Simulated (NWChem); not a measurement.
# TiH2O2F2 (SMILES [OH][Ti]([OH])([F])[F]): levels of theory compared

We compute a comparison of 4 runs (HF/STO-3G, HF/3-21G, B3LYP/6-31G*) of TiH2O2F2. 

Program for the calculation: NWChem 7.3.0.

**1. The molecule**

TiH2O2F2: 7 atoms, total charge 0, spin state singlet. SMILES: `[OH][Ti]([OH])([F])[F]`. Geometry: relaxed at PBE0-D4/def2-TZVP. This is one conformer, not always the lowest.

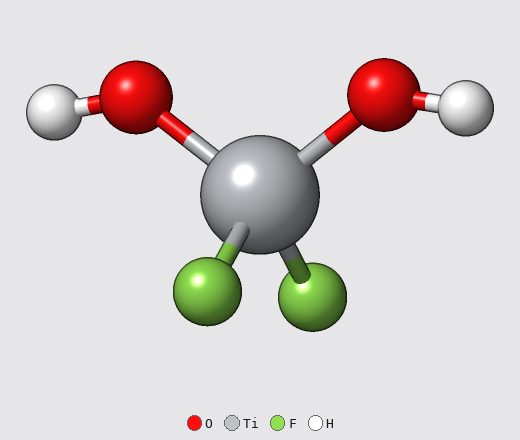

The structure, seen from a chosen angle (oxygen red, titanium light grey, fluorine green, hydrogen white).

**2. Energy and forces at HF/STO-3G (run 1)**

The input, job.nw:

```
start job
title "F2H2O2Ti"
memory stack 880 mb heap 220 mb global 1100 mb
charge 0

geometry units atomic noautosym nocenter noautoz
 O     -2.30962327     1.12608780     1.68979310
 Ti    -0.03760555    -0.05045569    -0.48811626
 O      2.68114343    -0.96319341     1.26271500
 F     -1.26328191    -2.62993185    -2.19264922
 F      0.73718216     2.26275806    -2.74860665
 H     -3.98581034     1.79750749     1.54919748
 H      4.29383570    -1.67108481     0.84111710
end

basis spherical bse
 * library STO-3G
end

scf
 thresh 1e-08
 maxiter 80
end

task scf gradient
```

Command:

```bash
$ nwchem job.nw > job.out
```

The program printed:

```text
[...]
  functions       =    40
[...]
  wavefunction    = RHF
[...]
         Total SCF energy =  -1185.098117164049
      One-electron energy =  -2290.507286719256
      Two-electron energy =    776.280253159078
 Nuclear repulsion energy =    329.128916396130
        Time for solution =      2.6s
[...]
                         RHF ENERGY GRADIENTS
    atom               coordinates                        gradient
                 x          y          z           x          y          z
   1 O      -2.309623   1.126088   1.689793   -0.039152   0.018065   0.017889
   2 Ti     -0.037606  -0.050456  -0.488116    0.002587   0.001567   0.023025
   3 O       2.681143  -0.963193   1.262715    0.042567  -0.016173   0.010905
   4 F      -1.263282  -2.629932  -2.192649   -0.018320  -0.038825  -0.024178
   5 F       0.737182   2.262758  -2.748607    0.011864   0.035006  -0.032559
   6 H      -3.985810   1.797507   1.549197    0.019440  -0.007879   0.000807
   7 H       4.293836  -1.671085   0.841117   -0.018987   0.008237   0.004112
[...]
```

It took 3.9 s on 1 thread of AMD EPYC 9R45 (Zen 5), shared host; peak memory 0.1 GiB.

**3. Energy and forces at HF/3-21G (run 2)**

The input, f2h2o2ti.nw:

```
start f2h2o2ti
title "F2H2O2Ti hf"
memory 2200 mb

geometry units angstroms noautosym nocenter noautoz
  O       -1.222200       0.595900       0.894200
  Ti      -0.019900      -0.026700      -0.258300
  O        1.418800      -0.509700       0.668200
  F       -0.668500      -1.391700      -1.160300
  F        0.390100       1.197400      -1.454500
  H       -2.109200       0.951200       0.819800
  H        2.272200      -0.884300       0.445100
end

basis spherical bse
  * library 3-21G
end

scf
  singlet
  rhf
  thresh 1e-08
  maxiter 80
  noprint "final vectors analysis"
end

task scf gradient
```

Command:

```bash
$ nwchem f2h2o2ti.nw > f2h2o2ti.out
```

The program printed:

```text
[...]
  functions       =    67
[...]
  wavefunction    = RHF
[...]
         Total SCF energy =  -1192.392114352461
      One-electron energy =  -2296.222644109854
      Two-electron energy =    774.701589570821
 Nuclear repulsion energy =    329.128940186572
        Time for solution =      3.8s
[...]
                         RHF ENERGY GRADIENTS
    atom               coordinates                        gradient
                 x          y          z           x          y          z
   1 O      -2.309623   1.126088   1.689793   -0.013926   0.008817   0.027584
   2 Ti     -0.037606  -0.050456  -0.488116   -0.001713  -0.000975  -0.014927
   3 O       2.681143  -0.963193   1.262715    0.019963  -0.005356   0.024685
   4 F      -1.263282  -2.629932  -2.192649   -0.008090  -0.017251  -0.010153
   5 F       0.737182   2.262758  -2.748606    0.005353   0.015626  -0.013882
   6 H      -3.985810   1.797507   1.549197    0.003904  -0.002395  -0.007062
   7 H       4.293835  -1.671085   0.841117   -0.005489   0.001534  -0.006244
[...]
```

Wall time 5.4 s (1 thread of AMD EPYC 9R45 (Zen 5), shared host); peak memory 0.099 GiB.

Run 3 isn't shown in full; the table further down has it.

**4. Energy and forces at B3LYP/6-31G(d) (Cartesian functions) (run 4)**

The input, f2h2o2ti.nw:

```
start f2h2o2ti
memory 2200 mb
charge 0

geometry units bohr noautosym nocenter noautoz
  O   -2.30962327   1.12608780   1.68979310
  Ti  -0.03760555  -0.05045569  -0.48811626
  O    2.68114343  -0.96319341   1.26271500
  F   -1.26328191  -2.62993185  -2.19264922
  F    0.73718216   2.26275806  -2.74860665
  H   -3.98581034   1.79750749   1.54919748
  H    4.29383570  -1.67108481   0.84111710
end

basis cartesian
  * library 6-31G*
end

dft
  xc b3lyp
  mult 1
  grid fine
  convergence energy 1e-08
  maxiter 100
  mulliken
  noprint "final vectors analysis"
end

task dft gradient
```

Command:

```bash
$ nwchem f2h2o2ti.nw > f2h2o2ti.out
```

The program printed:

```text
[...]
          Wavefunction type:  closed shell.
          No. of atoms     :     7
          No. of electrons :    58
[...]
          Charge           :     0
          Spin multiplicity:     1
[...]
          AO basis - number of functions:   103
[...]
              XC Information
              --------------
                         B3LYP Method XC Potential
                     Hartree-Fock (Exact) Exchange  0.200
                        Slater Exchange Functional  0.800 local
                    Becke 1988 Exchange Functional  0.720 non-local
              Lee-Yang-Parr Correlation Functional  0.810
                  VWN I RPA Correlation Functional  0.190 local
[...]
 d= 0,ls=0.0,diis     1  -1200.4970685426 -1.53D+03  8.36D-02  4.50D+00     2.3
[...]
 d= 0,ls=0.5,diis    24  -1201.0101707208 -4.36D-09  8.16D-07  8.97D-09    40.2
         Total DFT energy =    -1201.010170722511
      One electron energy =    -2307.726985613060
           Coulomb energy =      858.616277424374
    Exchange-Corr. energy =      -81.028378929955
 Nuclear repulsion energy =      329.128916396130
[...]
      Total Density - Mulliken Population Analysis
     ---------------------------------------------
    Atom       Charge   Shell Charges
 -----------   ------   -------------------------------------------------------
    1 O    8     8.76   1.99  0.89  2.93  0.98  1.94  0.03
    2 Ti  22    20.51   2.00  2.00  5.99  2.08  6.13  0.06  0.38  0.02  0.07  0.83  1.01 -0.06
    3 O    8     8.76   1.99  0.89  2.93  0.98  1.94  0.03
    4 F    9     9.42   1.99  0.95  3.29  0.99  2.14  0.05
    5 F    9     9.42   1.99  0.95  3.29  0.99  2.14  0.05
    6 H    1     0.56   0.47  0.10
    7 H    1     0.56   0.47  0.10
[...]
  wavefunction    = closed shell
                         DFT ENERGY GRADIENTS
    atom               coordinates                        gradient
                 x          y          z           x          y          z
   1 O      -2.309623   1.126088   1.689793   -0.004749   0.001438  -0.004513
   2 Ti     -0.037606  -0.050456  -0.488116    0.000571   0.000362   0.005162
   3 O       2.681143  -0.963193   1.262715    0.003736  -0.002126  -0.005237
   4 F      -1.263282  -2.629932  -2.192649   -0.000105  -0.000305   0.000256
   5 F       0.737182   2.262758  -2.748607    0.000153   0.000327   0.000191
   6 H      -3.985810   1.797507   1.549197    0.007728  -0.003007   0.001419
   7 H       4.293836  -1.671085   0.841117   -0.007333   0.003311   0.002720
[...]
```

Wall time 49 s (1 thread of AMD EPYC 9R45 (Zen 5), shared host); peak memory 0.13 GiB.

**5. All runs side by side**

```
run                               level  iteration cap  module   energy (Eh)  dipole moment (D)  largest force (eV/Å)  wall time
  1                           HF/STO-3G             80     scf  -1185.098117               0.12                 2.534      3.9 s
  2                            HF/3-21G             80     scf  -1192.392114               0.19                 1.656      5.4 s
  3  B3LYP/6-31G* (spherical functions)            100     dft  -1200.994134               0.33                 0.481       46 s
  4  B3LYP/6-31G* (Cartesian functions)            100     dft  -1201.010171               0.32                 0.437       49 s
```

**6. Summary of results**

| quantity | value |
| --- | --- |
| run 4: total energy | -1201.01017 Eh |
| run 4: dipole moment | 0.32 D |
| run 4: largest force on an atom | 0.437 eV/Å |

**Reading.** The dipole moment (its size) runs from 0.12 D (HF/STO-3G) to 0.33 D (B3LYP/6-31G*). The two ends differ in method and basis. The two dipoles point in opposite directions. In run 1 the basis is minimal, so the values are rough. All runs together took 1.7 min, the longest 49 s.
